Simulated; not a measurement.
# Quasiparticle gap of WSi2N4/WSi2N4 (MoSi2N4 type bilayer), part 2 of 3

Wanted: the fundamental gap of WSi2N4/WSi2N4 (MoSi2N4 type bilayer) with a many-body correction, and what it costs.

PBEsol, then G0W0 on it, plane waves, PAW. Known limits of the many-body steps: not at the basis limit; coarse mesh for a sheet; no spin-orbit coupling.

So far: Starting point; Relaxation.

**3. The PBEsol band structure**

Levels along a band path, at the cheap level, show where the edges lie and whether the meshes to come will hold them.

This step: DFT, PBEsol, plane waves, PAW; PAW set soft_1.

The cell differs from the one that the last finished run ended in (c 61.400 → 57.600 Å).

File input.yaml:

```yaml
crystal:
  lattice:
    - [2.8823017228, 0.0, 0.0]
    - [-1.4411508614, 2.4961465133, 0.0]
    - [0.0, 0.0, 57.6]
  atoms:
    - { symbol: W, position: [0.0, 0.0, 0.4113375034] }
    - { symbol: "N", position: [0.3333333333, 0.6666666667, 0.4328991526] }
    - { symbol: "N", position: [0.3333333333, 0.6666666667, 0.3897601813] }
    - { symbol: Si, position: [0.3333333333, 0.6666666667, 0.4630005138] }
    - { symbol: Si, position: [0.3333333333, 0.6666666667, 0.3596381681] }
    - { symbol: "N", position: [0.6666666667, 0.3333333333, 0.4717574588] }
    - { symbol: "N", position: [0.6666666667, 0.3333333333, 0.3508165489] }
    - { symbol: W, position: [0.3333333333, 0.6666666667, 0.5886624966] }
    - { symbol: "N", position: [0.0, 0.0, 0.6102398187] }
    - { symbol: "N", position: [0.0, 0.0, 0.5671008474] }
    - { symbol: Si, position: [0.0, 0.0, 0.6403618319] }
    - { symbol: Si, position: [0.0, 0.0, 0.5369994862] }
    - { symbol: "N", position: [0.6666666667, 0.3333333333, 0.6491834511] }
    - { symbol: "N", position: [0.6666666667, 0.3333333333, 0.5282425412] }
  periodic: [true, true, false]
kpoints:
  mp_grid: { grid: [9, 9, 1] }
  band_path:
    path:
      - [0, 0, 0]
      - [0.5, 0, 0]
      - [0.3333333333333, 0.3333333333333, 0]
      - [0, 0, 0]
    npoints: 10
hamiltonian:
  xc: pbesol
  pseudopotentials: { kind: paw, paw: { folder: soft_1 }, xc_functional: pbe }
scf:
  occupations: { method: fermi_dirac, width: 0.02 }
  n_extra_bands: 8
output:
  eigenvalues: true
  forces: true
  stress: true
  write_density: true
  write_potential: true
  elf: true
  volumetric_format: npy
```

Started as:

```
$ dft run input.yaml --threads 3 --pin off --max-ram 92160MiB --backend cuda --events-out ev --progress --plain --runs-dir out --devices 1 --max-vram 13GiB
```

Numbers of over 12 decimals in the logs are rounded to 6 here.

The log of the run:

```text
[...]
GPUs: using 1 of 1 available (devices: 1).
[...]
GPU FFT provider: cuFFT
GPU libraries: cuBLAS 13.8.2, cuFFT 12.4.0, cuSOLVER 12.3.4
Crystal: 14 atoms, lattice volume = 414.412 Å³
Basis set: ecut = 420 eV, 8101 PW (Γ), exchange–correlation on 40×40×800 points (8 copies of the dense FFT grid, shifted against one another)
Bands: 50, of which v1, the nominal top of the filled ones, is band 42 counted from 1 (41 counted from 0)
Symmetry: 12 space group operations
[...]
k-points: 12 of 81
[...]
GPU buffer pool allocated for 160000 grid points (all kernels)
[...]
SCF iter   1: F=—  HF=-26058.092773 eV  |F-HF|=—  |Δ(HF+E_count)|=         —  Δρ=1.03e-1  dr2=4.74e1  ethr=3.10e-3  ⟨swp⟩=14.6  Hψ=4865  notcnv=0
[...]
SCF iter  12: F=-26044.106925 eV  HF=-26044.106925 eV  |F-HF|=4.10e-9  |Δ(HF+E_count)|=   5.00e-8  Δρ=1.66e-6  dr2=1.39e-8  ethr=1.19e-10  ⟨swp⟩=16.3  Hψ=7530  notcnv=0
SCF 1 converged in 12 iterations: F = -26044.106925 eV  dr2 = 1.39e-8
  Residual-converged pass: ⟨swp⟩=1.1  Hψ=659  notcnv=0  max |occ|·‖R‖ = 7.0e-9 eV (tolerance 1.0e-8 eV)  dr2=1.39e-8  dr2_onsite=4.88e-10  max |Δocc| = 0.0e0
[...]
NSCF: frozen V_eff on 31 k-points
WARN: The output density's exchange-correlation potential varies sharply where the density is thin. Do not read a vacuum level from v_tot or v_xc, or from such a field of the output density. On a cell that repeats whose density bears no net charge and no dipole along the vacuum's axis use v_es (v_loc + v_h of the components); under efield.dipole_correction with no amplitude use v_es + v_field, which holds any externa [...]
SCF converged after 12 iterations
Free energy (F): -26044.106925 eV
[...]
Internal energy: -26044.106925 eV  (E = F + TS)
E sigma→0 (E₀):  -26044.106925 eV
Fermi energy:    -4.127058 eV
[...]
--- Forces (eV/Å), atoms counted from 1 ---
  atom   1  W      0.00000000     0.00000000    -0.02594879
  atom   2  N      0.00000000    -0.00000000     0.01173699
  atom   3  N      0.00000000    -0.00000000    -0.02200115
  atom   4  Si     0.00000000    -0.00000000     0.00625518
  atom   5  Si     0.00000000    -0.00000000    -0.08606519
  atom   6  N      0.00000000     0.00000000     0.00598651
  atom   7  N      0.00000000     0.00000000    -0.03766811
  atom   8  W     -0.00000000    -0.00000000     0.02594879
  atom   9  N     -0.00000000     0.00000000     0.02200115
  atom  10  N      0.00000000     0.00000000    -0.01173699
  atom  11  Si     0.00000000     0.00000000     0.08606519
  atom  12  Si    -0.00000000     0.00000000    -0.00625518
  atom  13  N      0.00000000    -0.00000000     0.03766811
  atom  14  N     -0.00000000    -0.00000000    -0.00598651
  max |Σ_I F_I| component: 4.63e-17 eV/Å
--- 2D stress c σ (N/m, compression-positive) ---
        7.231407      -0.000000       0.000000
       -0.000000       7.231407       0.000000
        0.000000       0.000000       0.000000
  P = ½ c Tr σ = 7.2314 N/m
--- Band table (eV; the first three rows and the last of 12) ---
  k-point 0: bands = [... 38 lower, -8.0370, -7.6761, -5.2124, -5.1405, -2.2194, -2.2194, -2.2193, -2.2193, ... 4 higher]
  k-point 1: bands = [... 38 lower, -7.7732, -7.5678, -5.4901, -5.4603, -2.4612, -2.3780, -2.2165, -2.2160, ... 4 higher]
  k-point 2: bands = [... 38 lower, -7.9016, -7.6517, -6.3021, -6.2921, -2.2887, -2.2094, -2.1174, -2.1166, ... 4 higher]
  k-point 11: bands = [... 38 lower, -7.8306, -7.6055, -5.5413, -5.5130, -3.0863, -3.0863, -0.4147, -0.4147, ... 4 higher]
```

Run time: 13 s. Hardware: 1 × NVIDIA H100 80GB HBM3 (shared by 6 runs) with 3 threads of AMD EPYC 7R13 (Zen 3), shared host; peak memory 1.1 GiB; 14 s of CPU time.

Numbers from this step:

* filled bands: 42
* gap: 2.054 eV
* valence top at: Γ
* conduction bottom at: K
* least direct gap: 2.427 eV
* cell height: 57.60 Å
* thickness between outer atoms: 17.19 Å
* ionisation potential (top face): 5.140 eV
* electron affinity (top face): 3.086 eV

The gap is indirect, with the least direct gap 0.37 eV higher.

Electronic bands along the path, in eV, zero at the top of the highest nominally filled band:

| point | band 39 | band 40 | band 41 | band 42 | band 43 | band 44 | band 45 | band 46 |
| --- | --- | --- | --- | --- | --- | --- | --- | --- |
| Γ | -2.90 | -2.54 | -0.07 | 0.00 | 2.92 | 2.92 | 2.92 | 2.92 |
| M | -2.42 | -2.17 | -1.39 | -1.34 | 2.06 | 2.11 | 2.59 | 2.63 |
| K | -2.69 | -2.46 | -0.40 | -0.37 | 2.05 | 2.05 | 4.73 | 4.73 |
| Γ | -2.90 | -2.54 | -0.07 | 0.00 | 2.92 | 2.92 | 2.92 | 2.92 |

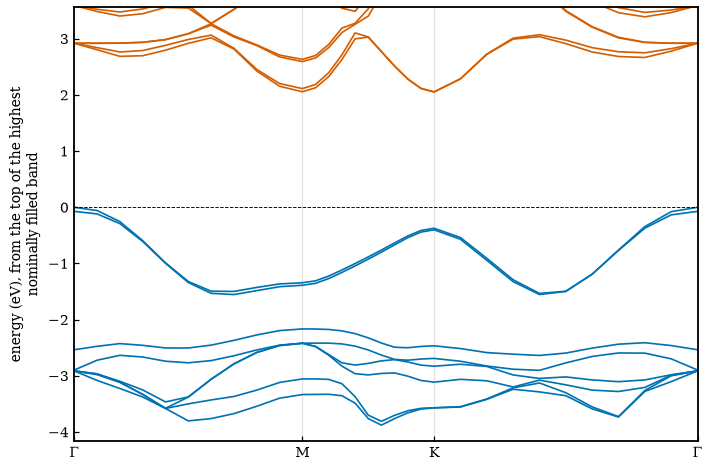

Electronic bands along the path; lines of filled and empty bands in two colours.

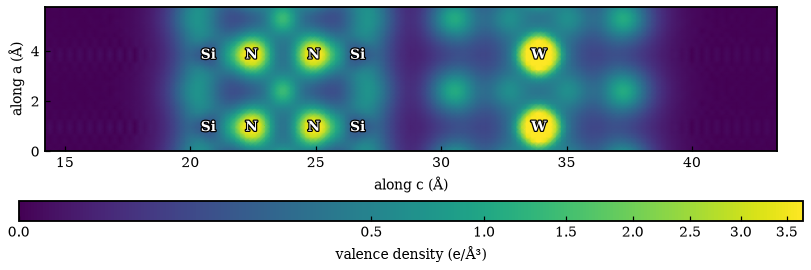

Valence density in the ca plane at fractional y = 0.667, with atoms of N and Si and W within 0.2 Å of it. It is the smooth field of the valence electrons, not physical close to the nuclei. The colour scale is stretched toward low values. The far vacuum is left out of the map.

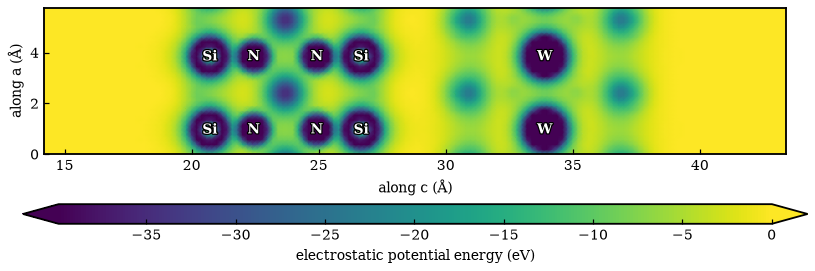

Electrostatic potential energy in the ca plane at fractional y = 0.667, with atoms of N and Si and W within 0.2 Å of it. With pseudopotentials it is smooth inside the atoms' cores, unlike the true potential. The far vacuum is left out of the map.

**4. G0W0 on the 9×9×1 mesh**

Now the one-shot GW correction: screening in the RPA, then the self-energy of the levels asked for. This step takes PAW set soft_1 files.

This step: G0W0 on PBEsol, plane waves, PAW; PAW set soft_1.

input.yaml, as its differences from that of step 3:

```diff
@@ -23,9 +23,2 @@
   mp_grid: { grid: [9, 9, 1] }
-  band_path:
-    path:
-      - [0, 0, 0]
-      - [0.5, 0, 0]
-      - [0.3333333333333, 0.3333333333333, 0]
-      - [0, 0, 0]
-    npoints: 10
 hamiltonian:
@@ -34,11 +27,9 @@
 scf:
-  occupations: { method: fermi_dirac, width: 0.02 }
-  n_extra_bands: 8
-output:
-  eigenvalues: true
-  forces: true
-  stress: true
-  write_density: true
-  write_potential: true
-  elf: true
-  volumetric_format: npy
+  occupations: { method: fixed }
+  convergence: { dr2_threshold: 1.0e-10 }
+gw:
+  n_empty_bands: 611
+  ecut_chi: 75.0
+  qp_bands: [v4, c4]
+  qp_kpoints: band_edges
+  screening: { model: contour_deformation }
```

The log of the run:

```text
GPUs: using 1 of 1 available (devices: 1).
[...]
GPU FFT provider: cuFFT
GPU libraries: cuBLAS 13.8.2, cuFFT 12.4.0, cuSOLVER 12.3.4
Crystal: 14 atoms, lattice volume = 414.412 Å³
Basis set: ecut = 420 eV, 8101 PW (Γ)
Bands: 56, of which v1, the nominal top of the filled ones, is band 42 counted from 1 (41 counted from 0)
Symmetry: 12 space group operations
[...]
k-points: 12 of 81
[...]
GPU buffer pool allocated for 160000 grid points (all kernels)
[...]
SCF iter   1: F=—  HF=-26058.086849 eV  |F-HF|=—  |Δ(HF+E_count)|=         —  Δρ=1.03e-1  dr2=4.74e1  ethr=3.10e-3  ⟨swp⟩=7.8  Hψ=3978  notcnv=0  defer=136
[...]
SCF iter  14: F=-26044.106886 eV  HF=-26044.106886 eV  |F-HF|=2.87e-10  |Δ(HF+E_count)|=  7.82e-10  Δρ=1.32e-7  dr2=8.53e-11  ethr=1.00e-12  ⟨swp⟩=25.8  Hψ=6464  notcnv=0
SCF 1 converged in 14 iterations: F = -26044.106886 eV  dr2 = 8.53e-11
[...]
the band table was solved once the SCF had ended and its energy, with any forces and stress, was formed, with the checks that follow a solve (4202 applications of the Hamiltonian). They found nothing against the state; the energy, forces and stress were not computed again (output.eigenvalues in the input reference)
[...]
G₀W₀ screening: q 1/12
[... further progress lines ...]
[...]
SCF converged after 14 iterations
Free energy (F): -26044.106886 eV
[...]
Internal energy: -26044.106886 eV  (E = F + TS)
E sigma→0 (E₀):  -26044.106886 eV
Fermi energy:    -5.140444 eV
[...]
--- Band table (eV; the first three rows and the last of 12) ---
  k-point 0: bands = [... 38 lower, -8.0368, -7.6760, -5.2123, -5.1404, -2.2193, -2.2193, -2.2192, -2.2192, ... 10 higher]
  k-point 1: bands = [... 38 lower, -7.7731, -7.5677, -5.4900, -5.4602, -2.4611, -2.3779, -2.2164, -2.2159, ... 10 higher]
  k-point 2: bands = [... 38 lower, -7.9015, -7.6515, -6.3020, -6.2920, -2.2886, -2.2093, -2.1173, -2.1165, ... 10 higher]
  k-point 11: bands = [... 38 lower, -7.8305, -7.6053, -5.5412, -5.5129, -3.0862, -3.0862, -0.4146, -0.4146, ... 10 higher]
  ° read free of the cell's end (the report's vacuum.weakly_bound_levels)
--- G₀W₀: contour deformation, 6 samples at zero and on the imaginary axis and 2 off it, 81 q-points, 611 empty bands' worth ---
  eigenvalues of the whole cell's RPA ε∞ on this k-mesh (on a slab, of 1 + 4πα/V) = 1.2639, 3.4913, 3.4913; static W/v taken at q = 0 is 0.415574
  bands read: the sum over 653 bands ends inside a degenerate multiplet in 1 slot, whose members it reads at an even weight; the widest, k=11: bands 653 to 654 (counted from 1) at 1/2 each
  gw.qp_kpoints: band_edges: 9 of 12 stored k-points solved, in 1 pass; an edge of the gap read off the rows below is read off those points alone
    valence top: of the k-points left out ik 7 came nearest to being solved in a further pass, in band 42 (counted from 1, as in the quasiparticle table): it holds the edge there only if its correction is more favourable than any solved in that band by at least 1.318 eV; those differ by 0.215 eV
    conduction bottom: of the k-points left out ik 6 came nearest to being solved in a further pass, in band 43 (counted from 1, as in the quasiparticle table): it holds the edge there only if its correction is more favourable than any solved in that band by at least 0.891 eV; those differ by 0.134 eV
    ik  band        ε_KS         Σx   Σc(E_QP)       V_xc       Z   E_QP_lin       E_QP  E_QP is
     0    39     -8.0368   -21.1694     3.5152   -17.1997  0.7694    -8.4949    -8.4914  root
     0    40     -7.6760   -21.5274     3.5143   -17.5976  0.7711    -8.0941    -8.0915  root
     0    41     -5.2123   -20.5922     1.0482   -19.5709  0.7813    -5.1854    -5.1854  root
     0    42     -5.1404   -20.7548     1.0926   -19.6987  0.7813    -5.1039    -5.1038  root
     0    43     -2.2192   -15.1966    -3.7943   -19.9934  0.7748    -1.2005    -1.2167  root
     0    44     -2.2192   -15.1966    -3.7943   -19.9934  0.7748    -1.2005    -1.2167  root
     0    45     -2.2192   -15.1966    -3.7943   -19.9934  0.7748    -1.2005    -1.2167  root
     0    46     -2.2192   -15.1966    -3.7943   -19.9934  0.7748    -1.2005    -1.2167  root
     1    39     -7.7731   -21.8196     3.4653   -18.0415  0.7697    -8.0872    -8.0858  root
     1    40     -7.5677   -21.8322     3.5118   -17.9631  0.7714    -7.9269    -7.9250  root
     1    41     -5.4900   -20.7586     1.2877   -19.4700  0.7788    -5.4909    -5.4909  root
     1    42     -5.4602   -20.7967     1.3023   -19.4966  0.7790    -5.4580    -5.4580  root
     1    43     -2.4611   -14.0250    -3.8168   -18.7917  0.7850    -1.4980    -1.5113  root
     1    44     -2.3779   -14.3566    -3.8048   -19.1333  0.7823    -1.3918    -1.4062  root
     1    45     -2.2164   -15.3154    -3.8365   -20.1483  0.7753    -1.2040    -1.2200  root
     1    46     -2.2159   -15.3165    -3.8365   -20.1495  0.7753    -1.2035    -1.2195  root
     2    39     -7.9015   -21.4809     3.5327   -17.5358  0.7680    -8.3165    -8.3139  root
     2    40     -7.6515   -21.6763     3.5174   -17.7502  0.7697    -8.0627    -8.0602  root
     2    41     -6.3020   -20.3674     1.5558   -18.7449  0.7738    -6.3687    -6.3687  root
     2    42     -6.2920   -20.3930     1.5647   -18.7615  0.7738    -6.3589    -6.3588  root
     2    43     -2.2886   -14.1066    -3.9007   -18.9499  0.7840    -1.3322    -1.3460  root
     2    44     -2.2093   -14.3768    -3.8906   -19.2316  0.7817    -1.2303    -1.2453  root
     2    45     -2.1173   -15.6425    -4.0228   -20.6509  0.7760    -1.1157    -1.1318  root
     2    46     -2.1165   -15.6451    -4.0228   -20.6537  0.7759    -1.1147    -1.1308  root
     3    39     -7.8153   -21.2827     3.5358   -17.2476  0.7675    -8.3185    -8.3145  root
     3    40     -7.5397   -21.5544     3.5092   -17.5808  0.7695    -8.0074    -8.0041  root
     3    41     -6.7019   -20.0605     1.7478   -18.1754  0.7732    -6.8394    -6.8391  root
     3    42     -6.6501   -20.2105     1.8165   -18.2513  0.7736    -6.7931    -6.7929  root
     3    43     -2.1842    -9.2611    -4.3203   -14.5468  0.8047    -1.2054    -1.2188  root
     3    44     -2.1640    -9.1375    -4.3499   -14.4582  0.8043    -1.1794    -1.1932  root
     3    45     -2.0926   -11.8283    -4.2148   -17.0162  0.7910    -1.1043    -1.1196  root
     3    46     -2.0661   -11.9427    -4.2129   -17.1247  0.7905    -1.0819    -1.0971  root
     4    39     -7.6013   -21.3984     3.5722   -17.2934  0.7683    -8.1388    -8.1342  root
     4    40     -7.3419   -21.6477     3.5452   -17.6121  0.7703    -7.8359    -7.8323  root
     4    41     -6.5597   -20.0377     1.7653   -18.1182  0.7778    -6.7142    -6.7139  root
     4    42     -6.5094   -20.1868     1.8419   -18.1858  0.7779    -6.6689    -6.6685  root
     4    43     -2.9631    -8.2710    -4.1924   -13.3509  0.8121    -2.0654    -2.0757  root
     4    44     -2.9168    -8.4285    -4.2046   -13.5449  0.8110    -1.9939    -2.0049  root
     4    45     -2.4444    -8.1805    -4.2937   -13.4443  0.8085    -1.4611    -1.4743  root
     4    46     -2.4135    -8.3950    -4.3145   -13.6944  0.8079    -1.4150    -1.4287  root
[...]
10    43     -2.4314   -16.9296    -3.6868   -21.5298  0.7765    -1.5052    -1.5180  root
    10    44     -2.4277   -16.9443    -3.6846   -21.5437  0.7764    -1.5001    -1.5130  root
    10    45     -1.0350    -8.8826    -4.5647   -14.4049  0.7964    -0.0612    -0.0774  root
    10    46     -0.8650    -9.5280    -4.6388   -15.2129  0.7880     0.2026     0.1811  root
    11    39     -7.8305   -21.1748     3.4362   -17.1052  0.7665    -8.4707    -8.4638  root
    11    40     -7.6053   -21.3429     3.3891   -17.3987  0.7704    -8.1652    -8.1605  root
    11    41     -5.5412   -20.7022     1.0974   -19.6599  0.7818    -5.4861    -5.4861  root
    11    42     -5.5129   -20.7929     1.1437   -19.7051  0.7816    -5.4571    -5.4571  root
    11    43     -3.0862   -16.7192    -3.3206   -20.9084  0.7832    -2.2083    -2.2176  root
    11    44     -3.0862   -16.7192    -3.3206   -20.9084  0.7832    -2.2083    -2.2176  root
    11    45     -0.4146   -14.0496    -4.9320   -19.9505  0.7656     0.5789     0.5543  root
    11    46     -0.4146   -14.0496    -4.9320   -19.9505  0.7656     0.5789     0.5543  root
```

It took 3.6 min on 1 × NVIDIA H100 80GB HBM3 (shared by 6 runs) with 3 threads; peak memory 3.2 GiB; 6.6 min of CPU time.

This step gave:

```yaml
bands_summed: 653
plane_waves_in_the_screening_matrix: 573
q_points_in_the_mesh: 81
g0w0_gap_on_the_mesh: 2.886 eV
k_of_the_valence_top: 0, 0, 0
k_of_the_conduction_bottom: 0.3333, 0.3333, 0
starting_gap_on_the_mesh: 2.054 eV
z_at_the_valence_top: 0.7813
z_at_the_conduction_bottom: 0.7832
least_direct_g0w0_gap_on_the_computed_points: 3.239 eV
```

The gap on the mesh goes from 2.05 eV to 2.89 eV, a correction of +0.83 eV. Between the two edge states, bare exchange in place of the xc potential would open the gap by 5.25 eV, and correlation takes back 4.41 eV.

Limits: finite bands, cutoff and mesh; coarse mesh for a sheet; no spin-orbit coupling. v1 is the top filled band, c1 the lowest empty one. The levels before and after the correction (eV, zero at the valence-band top of each column):

|  | conduction bottom | valence top |
| --- | --- | --- |
| Kohn-Sham | 2.05 | 0.00 |
| G0W0 | 2.89 | 0.00 |

|  | level | occupation | energy (eV) |
| --- | --- | --- | --- |
| Kohn-Sham | Γ v3 | 2 | -2.536 |
| Kohn-Sham | Γ v2 | 2 | -0.072 |
| Kohn-Sham | Γ v1 | 2 | 0.000 |
| Kohn-Sham | Γ c1-c3 | 0 | 2.921 |
| Kohn-Sham | (0.333 0.333 0) v3 | 2 | -2.465 |
| Kohn-Sham | (0.333 0.333 0) v2 | 2 | -0.401 |
| Kohn-Sham | (0.333 0.333 0) v1 | 2 | -0.372 |
| Kohn-Sham | (0.333 0.333 0) c1-c2 | 0 | 2.054 |
| Kohn-Sham | (0.333 0.333 0) c3 | 0 | 4.726 |
| G0W0 | Γ v3 | 2 | -2.988 |
| G0W0 | Γ v2 | 2 | -0.082 |
| G0W0 | Γ v1 | 2 | 0.000 |
| G0W0 | Γ c1-c3 | 0 | 3.887 |
| G0W0 | (0.333 0.333 0) v3 | 2 | -3.057 |
| G0W0 | (0.333 0.333 0) v2 | 2 | -0.382 |
| G0W0 | (0.333 0.333 0) v1 | 2 | -0.353 |
| G0W0 | (0.333 0.333 0) c1-c2 | 0 | 2.886 |
| G0W0 | (0.333 0.333 0) c3 | 0 | 5.658 |

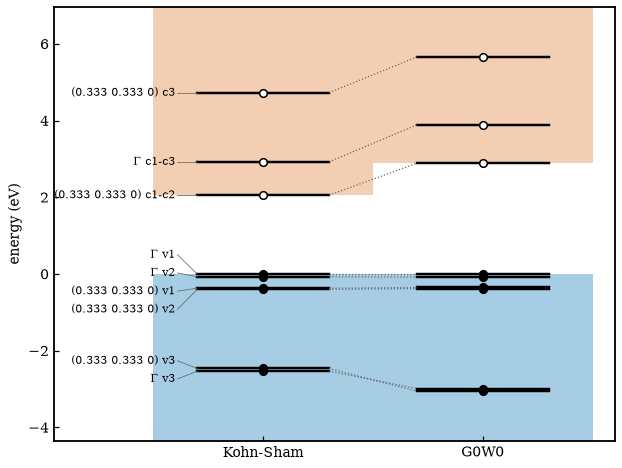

Levels before and after the correction. Shaded: valence and conduction bands. Filled marks are occupied levels, open marks empty ones.

How the two edges are built up, in eV (the quasiparticle level is the starting level plus Σx plus Σc less Vxc):

| run | edge | start | Σx | Σc | Vxc | Z | QP |
| --- | --- | --- | --- | --- | --- | --- | --- |
| G0W0 | valence top | -5.14 | -20.75 | 1.09 | -19.70 | 0.78 | -5.10 |
| G0W0 | conduction bottom | -3.09 | -16.72 | -3.32 | -20.91 | 0.78 | -2.22 |

(Part 2 of 3 ends here.)

[Paths, hosts, dates, memory and timing lines, banners, echoed tables and standing remarks are left out of the program output.]

[Logs are printed without paths, hosts, clocks, repeated set-up lines and the standing remarks that a program may print on its own settings, such as how far it seeks lower states.]

[Runs of the session that timed out or met a known fault of the program may be left out.]

[Cells called generated may have been cut or substituted from an entry of the Crystallography Open Database or the Materials Project.]

[Hosts, paths, dates, database ids (printed as entryN), source tags and the programs' standing remarks are cut or masked in the printed files.]
